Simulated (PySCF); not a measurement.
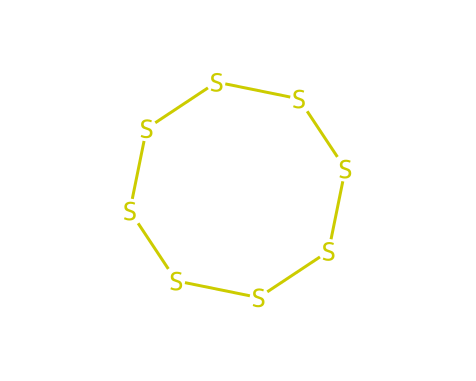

The picture comes from a calculation with PySCF.

Write the SMILES.

Answer. S1SSSSSSS1

Give the formula, hydrogens included.

Answer. S8.

An optimisation with PBE0-D3(BJ)/def2-SVP gave a structure of which point group?

Answer. D4d.

Run time: the PBE0-D3(BJ)/def2-SVP geometry optimisation behind this (8 atoms in its input) took 2.1 min of wall time on one thread (processor not recorded).
